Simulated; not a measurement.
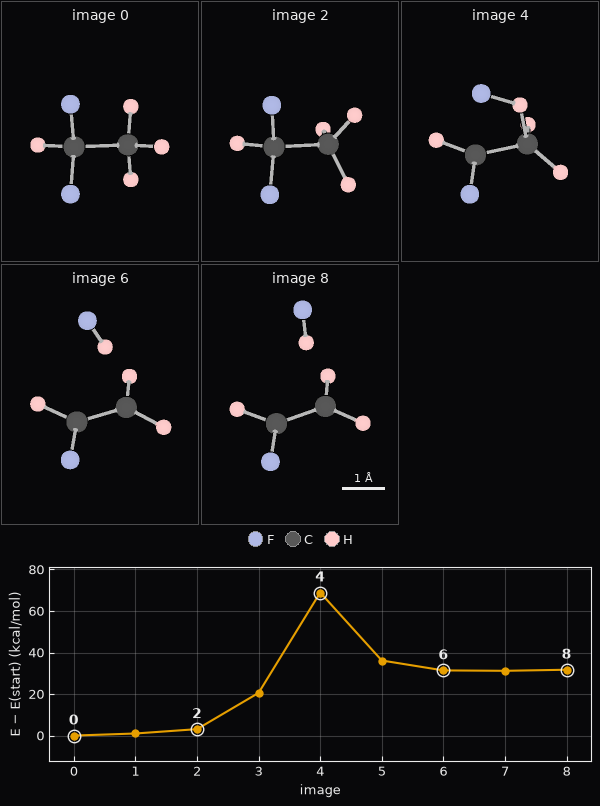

A search for the minimum-energy path of C2H4F2 by the nudged elastic band. Images are numbered from 0 (start) to 8 (end). The picture is a ball-and-stick view, seen at a tilt.

All numbers below come from an electronic-structure code, RKS PBE0-D4/def2-SVP. Run with 7 movable images; climbing image.

> Describe the mechanism and the energy profile.

Breaking: C–H (1.09 → 2.14 Å), C–F (1.36 → 3.19 Å). Forming: F–H (2.60 → 0.93 Å). The energy climbs by 68.9 kcal/mol to image 4 and then falls by 37.2 kcal/mol, so the end point sits at +31.7 kcal/mol. The band converged in 16 iterations. The largest component of the band force went from 8.2 to 0.014 eV/Å. The climbing image converged on the top of the path. Its curvatures weren't checked. The largest force component is 0.56 eV/Å at the start and 0.60 eV/Å at the end; unless such forces sit on atoms held in place, that end is no minimum, and the barrier measured from it can be far off.

The run behind this (8 atoms in its input) took 4.8 min (wall time) on 2 threads of Arm Neoverse N1. Launch command: `dft run in.yaml --threads 2 --pin off --events-out ev --progress --plain --max-ram 4352MiB`. The host was shared with other jobs. The program was a development build.
